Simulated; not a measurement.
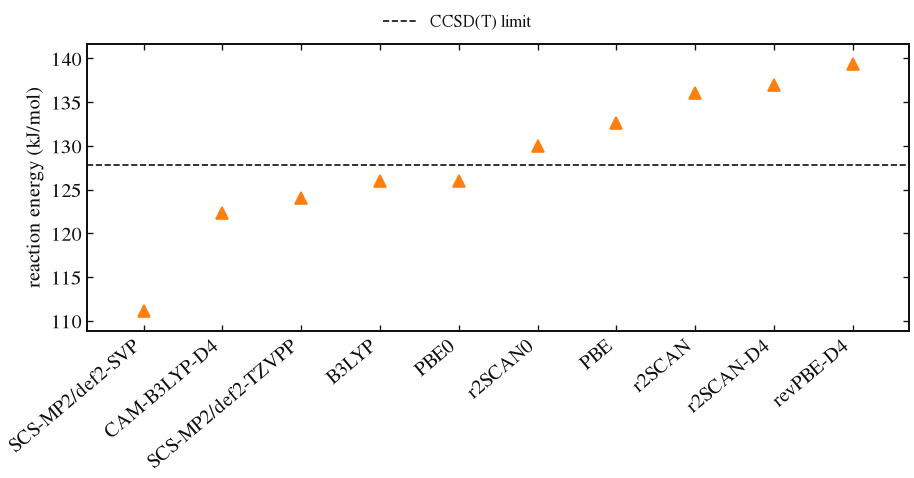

Electronic reaction energy of GeBr₂ ([Br][Ge][Br]) [singlet] + H₂ ([H][H]) → GeHBr ([GeH][Br]) [singlet] + HBr (Br) (SMILES in brackets) at several levels (functionals in def2-TZVPP unless a basis is named), isolated molecules at PBE0-D4 triple-zeta geometries, minima by their frequencies, no zero-point or thermal terms. The line is frozen-core CCSD(T) at the basis limit (MP2 extrapolated from triple and quadruple zeta, plus CCSD(T) less MP2 in a smaller set). No dispersion term is added to B3LYP, PBE0, r2SCAN0, PBE and r2SCAN. The distance of SCS-MP2/def2-SVP and SCS-MP2/def2-TZVPP to the limit includes basis error. The limit lies 9.1 kJ/mol from CCSD(T)/def2-TZVPP, so the line itself is uncertain by a part of that.

What do zero-point energy and temperature add?

Answer. Zero-point change 2.9 kJ/mol; at 298.15 K and 1 bar the CCSD(T) limit plus thermal terms gives an enthalpy of reaction of 127.9 and a free energy of 120.3 kJ/mol (harmonic PBE0-D4 modes, ideal gas).

What range do the values span, the line included?

Answer. From 111.1 kJ/mol (SCS-MP2/def2-SVP) to 139.3 kJ/mol (revPBE-D4).

Known limits of this run: no scalar relativity up to krypton; outer-core shells are correlated without core-valence functions, which makes the correlated values less sure.
